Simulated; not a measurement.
# YbRh2Ge2 (ThCr2Si2 type): bands and what follows from them, part 2 of 2

What do the bands of YbRh2Ge2 (ThCr2Si2 type) imply? The runs give the Fermi surface and transport coefficients.

DFT r²SCAN, scalar-relativistic, plane waves, PAW. Earlier steps stand in the parts before.

## (3) States of the whole zone by energy, transport at constant relaxation time

input.yaml

```yaml
crystal:
  lattice:
    - [-2.0246570941, 2.0246570941, 5.0640834618]
    - [2.0246570941, -2.0246570941, 5.0640834618]
    - [2.0246570941, 2.0246570941, -5.0640834618]
  atoms:
    - { symbol: Yb, position: [0.0, 0.0, 0.0] }
    - { symbol: Rh, position: [0.75, 0.25, 0.5] }
    - { symbol: Rh, position: [0.25, 0.75, 0.5] }
    - { symbol: Ge, position: [0.3782775561, 0.3782775561, 0.0] }
    - { symbol: Ge, position: [0.6217224439, 0.6217224439, 0.0] }
basis:
  ecutwfc: 500
  ecutrho_ratio: 4
kpoints:
  mp_grid: { grid: [10, 10, 10] }
hamiltonian:
  xc: r2scan
scf:
  occupations: { method: gaussian, width: 0.05 }
output:
  forces: true
  stress: true
  eigenvalues: true
  states_by_energy: { minimum_broadening: 0.05 }
```

The run is started by

```
dft run input.yaml --threads 8 --pin off --max-ram 15360MiB --backend cpu --events-out ev --progress --plain --runs-dir out
```

Log:

```text
Warning: RAYON_NUM_THREADS=8 ignored (pool sized by the plan → 8); use --threads N
basis.fft_grid_basis auto: the FFT boxes are laid along the combinations [[1, 0, 1], [0, 1, 1], [0, 0, 1]] of the cell's own vectors, 4.049, 4.049 and 5.818 Å long. The dense box has 30×30×45 points. Along the cell's own vectors, as sized, it would have 45×45×45, 2.25 times as many. Of the 16 symmetry operations that the crystal satisfies within crystal.symmetry.tolerance (time reversal apart; of a slab, those that keep its plane) the dense box along the cell's own vectors carries 16, and the one as laid loses 12 of those. basis.fft_grid_basis: typed keeps the cell's own vectors: state it where this run's energies or levels are differenced outside the engine with another run's, or held beside a run that keeps those vectors.
Engine: dft, aarch64-unknown-linux-gnu
Pseudopotentials: kind: paw
Pseudopotential: Yb, paw, valence charge 24, recommended cutoff 500 eV (meta_gga), Yb.paw
Pseudopotential: Rh, paw, valence charge 17, recommended cutoff 500 eV (meta_gga), Rh.paw
Pseudopotential: Ge, paw, valence charge 14, recommended cutoff 500 eV (meta_gga), Ge.paw
Functional definition: r2SCAN
  parameter k0 = 0.174
  parameter k1 = 0.065
  parameter a1 = 4.9479
  exchange = r2scan_x(k0 = k0, k1 = k1, a1 = a1)
  correlation = r2scan_c
Crystal: 5 atoms, lattice volume = 83.035 Å³
Basis set: ecut = 500 eV, 2123 PW (Γ), FFT grids on a1+a3, a2+a3, a3, exchange–correlation on 120×120×180 points (64 copies of the dense FFT grid, shifted against one another)
Bands: 52, of which v1, the nominal top of the filled ones, is band 43 counted from 1 (42 counted from 0)
Symmetry: 16 space group operations
Space group: I4/mmm (ITA 139), of the structure as read, at distance tolerance 4.4e-5 Å
k-points: 102 of 1000
Non-local potential: Yb, projectors of the file, l = 0: 3, l = 1: 2, l = 2: 2, l = 3: 3
Non-local potential: Rh, projectors of the file, l = 0: 3, l = 1: 2, l = 2: 2, l = 3: 1
Non-local potential: Ge, projectors of the file, l = 0: 2, l = 1: 2, l = 2: 3, l = 3: 1
PAW form: soft (Blöchl's): semilocal exchange-correlation on the pseudo side does not see the compensation charge
PAW frozen core: Yb, regenerated for the run's functional (the file was generated under x = pbe(κ = 0.804, μ = 0.2195149727645171), c = pbe(β = 0.06672455060314922))
PAW frozen core: Rh, regenerated for the run's functional (the file was generated under x = pbe(κ = 0.804, μ = 0.2195149727645171), c = pbe(β = 0.06672455060314922))
PAW frozen core: Ge, regenerated for the run's functional (the file was generated under x = pbe(κ = 0.804, μ = 0.2195149727645171), c = pbe(β = 0.06672455060314922))
PAW one-centre angular grid: Yb, 2702 points (default); XC on 160 Gauss nodes
PAW one-centre angular grid: Rh, 590 points (default); XC on 160 Gauss nodes
PAW one-centre angular grid: Ge, 590 points (default); XC on 160 Gauss nodes
Initial density: superposition of atomic densities (neutral atoms: chi_scale 0, normalization atom), corrected by the library's trained network
Initial wavefunctions: pseudopotential atomic-orbital guess
Functional: x = r2scan, c = r2scan; τ floored in thin density (d = 2e-4 eV/Å³)
SCF iter   1: F=—  HF=-35246.684087 eV  |F-HF|=—  |Δ(HF+E_count)|=         —  Δρ=3.23e-2  dr2=7.72e-1  dr2_τ=4.01e-2  ethr=1.77e-3  ⟨swp⟩=5.9  Hψ=22469  notcnv=0  defer=1
preconditioner: auto → Kerker (q_TF=auto, 2.744 Å⁻¹)  [metal: Δε(μ)=0.003 eV  Ē_g=15.665 eV  σ=0.050 eV  W_gap=0.03  n_scr=32 (ndim 8)  ℏωp=33.6 eV  f_vac=0.000  D(μ)=1.21/eV (n_scr^D=2)]
SCF iter   2: F=—  HF=-35250.443441 eV  |F-HF|=—  |Δ(HF+E_count)|=    3.76e0  Δρ=4.37e-1  dr2=1.66e2  dr2_τ=5.26e-1  ethr=8.98e-4  ⟨swp⟩=5.0  Hψ=12811  notcnv=0  defer=346  recentre
SCF iter   3: F=—  HF=-35246.711950 eV  |F-HF|=—  |Δ(HF+E_count)|=    3.73e0  Δρ=2.84e-2  dr2=5.89e-1  dr2_τ=1.09e-2  ethr=8.98e-4  ⟨swp⟩=4.0  Hψ=13696  notcnv=0  defer=198
SCF iter   4: F=—  HF=-35246.656065 eV  |F-HF|=—  |Δ(HF+E_count)|=   5.59e-2  Δρ=1.79e-2  dr2=2.37e-1  dr2_τ=3.11e-3  ethr=6.85e-4  ⟨swp⟩=2.0  Hψ=6569  notcnv=0  defer=242
SCF iter   5: F=—  HF=-35246.642713 eV  |F-HF|=—  |Δ(HF+E_count)|=   1.34e-2  Δρ=9.10e-3  dr2=6.28e-2  dr2_τ=3.71e-4  ethr=2.76e-4  ⟨swp⟩=2.1  Hψ=6099  notcnv=0  defer=325
SCF iter   6: F=—  HF=-35246.634611 eV  |F-HF|=—  |Δ(HF+E_count)|=   8.10e-3  Δρ=4.18e-3  dr2=1.62e-2  dr2_τ=1.69e-4  ethr=7.30e-5  ⟨swp⟩=2.9  Hψ=9783  notcnv=0  defer=327
SCF iter   7: F=—  HF=-35246.638811 eV  |F-HF|=—  |Δ(HF+E_count)|=   4.20e-3  Δρ=9.44e-3  dr2=7.95e-2  dr2_τ=3.32e-4  ethr=1.89e-5  ⟨swp⟩=1.1  Hψ=6112  notcnv=0  defer=324  recentre
SCF iter   8: F=—  HF=-35246.637679 eV  |F-HF|=—  |Δ(HF+E_count)|=   1.13e-3  Δρ=8.12e-3  dr2=5.87e-2  dr2_τ=2.12e-4  ethr=1.89e-5  ⟨swp⟩=1.0  Hψ=5072  notcnv=0  defer=324
SCF iter   9: F=—  HF=-35246.636665 eV  |F-HF|=—  |Δ(HF+E_count)|=   1.01e-3  Δρ=6.43e-3  dr2=3.66e-2  dr2_τ=1.11e-4  ethr=1.89e-5  ⟨swp⟩=1.0  Hψ=4983  notcnv=0  defer=324
SCF iter  10: F=—  HF=-35246.634720 eV  |F-HF|=—  |Δ(HF+E_count)|=   1.95e-3  Δρ=7.74e-4  dr2=6.54e-4  dr2_τ=2.14e-6  ethr=1.89e-5  ⟨swp⟩=1.1  Hψ=5116  notcnv=0  defer=324
SCF iter  11: F=—  HF=-35246.634744 eV  |F-HF|=—  |Δ(HF+E_count)|=   2.48e-5  Δρ=1.74e-4  dr2=3.74e-5  dr2_τ=1.75e-6  ethr=7.61e-7  ⟨swp⟩=2.0  Hψ=7269  notcnv=0  defer=324
SCF iter  12: F=—  HF=-35246.634742 eV  |F-HF|=—  |Δ(HF+E_count)|=   2.53e-6  Δρ=9.33e-5  dr2=1.04e-5  dr2_τ=2.76e-7  ethr=4.34e-8  ⟨swp⟩=2.0  Hψ=7478  notcnv=0  defer=324
SCF iter  13: F=—  HF=-35246.634744 eV  |F-HF|=—  |Δ(HF+E_count)|=   2.29e-6  Δρ=2.02e-4  dr2=3.42e-5  dr2_τ=3.39e-7  ethr=1.21e-8  ⟨swp⟩=2.3  Hψ=9761  notcnv=0  defer=324  recentre
SCF iter  14: F=—  HF=-35246.634742 eV  |F-HF|=—  |Δ(HF+E_count)|=   2.47e-6  Δρ=6.13e-5  dr2=3.30e-6  dr2_τ=2.62e-8  ethr=1.21e-8  ⟨swp⟩=2.7  Hψ=9737  notcnv=0  defer=324
SCF iter  15: F=—  HF=-35246.634742 eV  |F-HF|=—  |Δ(HF+E_count)|=   1.08e-7  Δρ=1.56e-5  dr2=2.07e-7  dr2_τ=3.71e-9  ethr=3.83e-9  ⟨swp⟩=1.3  Hψ=5208  notcnv=0  defer=324
SCF iter  16: F=-35246.634742 eV  HF=-35246.634742 eV  |F-HF|=6.72e-8  |Δ(HF+E_count)|=   8.48e-9  Δρ=6.30e-6  dr2=2.85e-8  dr2_τ=3.74e-10  ethr=1.16e-10  ⟨swp⟩=11.0  Hψ=29154  notcnv=0
SCF 1 converged in 16 iterations: F = -35246.634742 eV  dr2 = 2.85e-8
NSCF: frozen V_eff on 8 k-points
SCF converged after 16 iterations
Free energy (F): -35246.634742 eV
Harris-Foulkes:  -35246.634742 eV  (|F-HF|=6.72e-8)
Internal energy: -35246.632512 eV  (E = F + TS)
E sigma→0 (E₀):  -35246.633627 eV
Entropy (-TS):   -0.002230 eV (-0.446 meV/atom)
Fermi energy:    17.313663 eV
--- Per-component energies (eV) ---
  E_band       = -297.517417
  E_kinetic    = 1740.626464
  E_local      = -12959.843268  (includes V_loc(G=0)·N_el)
  E_nonlocal   = 2091.222466
  E_hartree    = 5424.393553
  E_xc         = -740.395097
  E_vxc        = -1005.376349  (∫ρ·V_xc dr)
  E_paw        = -18638.840375  (= ΣΔE_a)
  E_vpaw       = -1078.398642  (= ΣTr[D̂ρ^β])
  E_aug_tail   = 0.001243  (compensation charges beyond the density's cutoff)
  E_vtau       = 65.454414  (kinetic-family band-sum trace: ∫τ·v_τ [+ j·A + Jᵃ·Aᵃ] dr)
  E_ewald      = -12161.735254
  E_core_change = -2.062244  (= ΣΔE_core)
  E_smearing   = -0.002230  (= −TS)
  E_closure    = -0.000000  (closes the sum)
  Σ components = -35246.634742   (vs F -35246.634742, Δ=0.00e0)
--- Forces (eV/Å), atoms counted from 1 ---
  atom   1  Yb     0.00000000     0.00000000     0.00000000
  atom   2  Rh     0.00000000     0.00000000     0.00000000
  atom   3  Rh    -0.00000000    -0.00000000    -0.00000000
  atom   4  Ge     0.00000000     0.00000000     0.00273957
  atom   5  Ge    -0.00000000     0.00000000    -0.00273957
  max |Σ_I F_I| component: 6.94e-18 eV/Å
--- Stress (GPa, compression-positive) ---
        7.573518       0.000000       0.000000
        0.000000       7.573518      -0.000000
        0.000000      -0.000000       7.559660
  P = ⅓ Tr σ = 7.5689 GPa (75.689 kbar)
--- Band table (eV; the first three rows and the last of 102) ---
  k-point 0: bands = ["-63.6757", "-63.6368", "-35.7061", "-30.9366", "-30.9366", "-30.7483", "-30.7275", "-30.7275", "-30.6985", "-8.0016", "-7.9372", "-7.9372", "-7.8485", "-7.8442", "-7.8387", "-7.8226", "-7.8226", "-7.8175", "-7.7834", "-7.4288", "-7.4288", "-7.3466", "5.0384", "8.3456", "10.6407", "12.2599", "12.2599", "12.5610", "13.7283", "14.6997", "14.6997", "15.1275", "15.5288", "16.0592", "16.8019", "16.8019", "16.8653", "16.8653", "16.8810", "16.9678", "16.9836", "16.9836", "17.0505", "17.4145", "17.8334", "20.0115", "20.0115", "21.0452", "21.7901", "22.9093", "24.2065", "24.7382"]
  k-point 1: bands = ["-63.6738", "-63.6387", "-35.7058", "-30.9394", "-30.9149", "-30.7505", "-30.7458", "-30.7255", "-30.7008", "-8.0017", "-7.9392", "-7.9333", "-7.8488", "-7.8468", "-7.8435", "-7.8242", "-7.8237", "-7.8183", "-7.7794", "-7.4344", "-7.4335", "-7.3476", "5.2085", "8.3912", "10.8370", "11.9894", "12.3779", "12.7405", "13.5416", "14.4570", "14.9558", "15.0987", "15.4575", "15.8643", "16.0233", "16.6856", "16.8755", "16.8900", "16.9280", "16.9704", "16.9861", "16.9940", "17.0409", "17.5668", "17.8863", "19.0207", "20.6125", "21.3967", "22.4801", "23.4035", "23.6715", "24.3219"]
  k-point 2: bands = ["-63.6689", "-63.6435", "-35.7050", "-30.9465", "-30.8578", "-30.8103", "-30.7392", "-30.7203", "-30.7066", "-8.0019", "-7.9448", "-7.9262", "-7.8633", "-7.8491", "-7.8415", "-7.8287", "-7.8266", "-7.8216", "-7.7706", "-7.4488", "-7.4461", "-7.3465", "5.6459", "8.5064", "11.1901", "11.6902", "12.7035", "13.1196", "13.3405", "13.6266", "14.9133", "15.1585", "15.3419", "15.3964", "15.4310", "16.4123", "16.8907", "16.9069", "16.9153", "16.9449", "17.0186", "17.0250", "17.0398", "17.1861", "18.1955", "18.2175", "21.8063", "21.8432", "22.6862", "22.9308", "24.4433", "24.4862"]
  k-point 101: bands = ["-63.6757", "-63.6368", "-35.7064", "-30.9366", "-30.9366", "-30.7477", "-30.7275", "-30.7275", "-30.6984", "-8.0013", "-7.9363", "-7.9363", "-7.8579", "-7.8350", "-7.8306", "-7.8256", "-7.8245", "-7.8245", "-7.7759", "-7.4267", "-7.4267", "-7.3676", "5.9965", "6.8584", "10.8463", "12.3644", "12.3644", "12.5759", "13.1964", "14.2294", "14.2294", "14.4597", "16.0582", "16.5412", "16.5412", "16.8961", "16.9319", "16.9707", "16.9753", "16.9753", "17.2691", "17.2691", "17.4144", "17.8105", "19.5055", "21.1816", "21.5094", "21.5825", "22.0116", "22.0116", "23.4638", "23.9435"]
```

Wall time 11 min (8 threads of Arm Neoverse V1, shared host); peak memory 2.4 GiB.

Read off: volume 16.607 Å³/atom, pressure 7.57 GPa, metallic.

A script then sums the file of states by energy over Fermi windows, for rigid-band transport at a constant relaxation time τ. Negative carriers are holes, and the chemical potential counts from the run's Fermi level:

```
T (K)  electrons added (10¹⁹ cm⁻³)  chemical potential (eV)  σ/τ xx (10²⁰/Ω m s)  Seebeck xx (μV/K)  Seebeck zz (μV/K)  Lorenz xx (10⁻⁸ V²/K²)
  600                            0                   -0.011                  2.4                -26                -36                    2.14
  600                            1                   -0.011                  2.4                -26                -35                    2.15
  600                           -1                   -0.011                  2.4                -26                -36                    2.14
  600                           10                   -0.008                 2.41                -25                -35                    2.15
  600                          -10                   -0.014                 2.39                -26                -36                    2.14
  600                          100                    0.019                 2.52                -22                -29                    2.18
  600                         -100                   -0.038                 2.28                -30                -42                    2.11
  900                            0                    0.027                 2.46                -31                -39                    1.97
  900                            1                    0.027                 2.46                -31                -39                    1.97
  900                           -1                    0.026                 2.46                -32                -39                    1.97
  900                           10                    0.029                 2.47                -31                -38                    1.97
  900                          -10                    0.024                 2.45                -32                -39                    1.97
  900                          100                    0.051                 2.55                -28                -33                    1.98
  900                         -100                    0.005                 2.38                -35                -44                    1.95
```

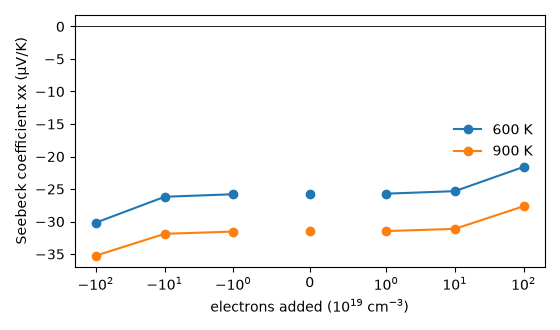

Seebeck coefficient against doping.

## (4) Results

This closing draws on all 2 parts.

```
                               quantity                                              value
       Fermi-surface area, spins summed                                          20.77 Å⁻²
resistivity × mean free path, xx and zz                            1.82, 1.06 × 10⁻¹⁵ Ω m²
                  largest S²σ/τ along x  at 900 K with 100 × 10¹⁹ cm⁻³ holes, S = -35 μV/K
```

**Reading.** On the fine mesh the Fermi surface has sheets from 2 bands. Among the cases computed, S²σ/τ along x is largest at 900 K for hole doping of 100 × 10¹⁹ cm⁻³. That is the edge of the range tried, not a located peak. Spin polarisation wasn't allowed in this run. No U acts on the 4f shell, so its levels can lie too near the Fermi level. Spin–orbit coupling is left out, though the cell holds Yb; it splits the 4f levels.
